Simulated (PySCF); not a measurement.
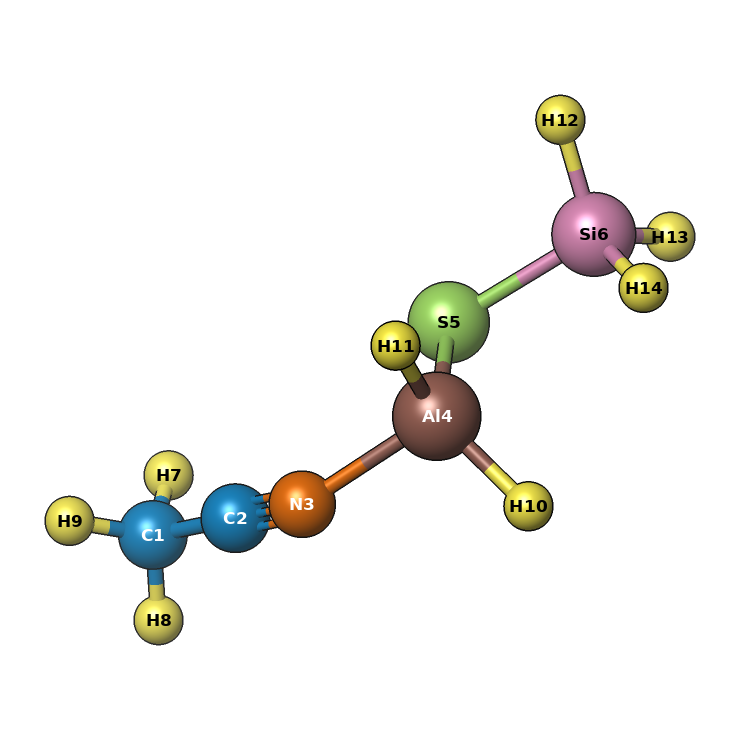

The computed structure is the end point of a GFN2-xTB optimisation. No frequency run is at hand to confirm it as a minimum. Properties computed with B3LYP/pcJ-1 indirect spin-spin coupling, non-relativistic, gas phase (PySCF 2.14.0). Isotopes: 27Al, 13C, 1H, 15N, 33S, 29Si.

Give the spin–spin coupling constants of these pairs, with the number of bonds between them: S5/Si6, Si6/H13, C1/N3, N3/H11, N3/S5, Al4/Si6, N3/H7, N3/H8, N3/Si6, Si6/H10, Si6/H11.

```csv
pair,bonds apart,J (Hz)
"S5, Si6",1,25.1
"Si6, H13",1,−230.9
"C1, N3",2,1.4
"N3, H11",2,−7.0
"N3, S5",2,−1.5
"Al4, Si6",2,2.2
"N3, H7",3,−3.1
"N3, H8",3,−2.2
"N3, Si6",3,1.9
"Si6, H10",3,−4.3
"Si6, H11",3,−2.1
```

The geometry is semi-empirical. Around Al, Si such bond lengths and angles can be off by a tenth of an ångström or more and by several degrees, and values that hang on the shape move with them.

Time and hardware: the B3LYP/pcJ-1 indirect spin-spin coupling run behind this (14 atoms in its input) needed 2.1 min of wall time on one thread of AMD EPYC, with a peak memory of 1 GiB. The host was shared, so the time is rough.
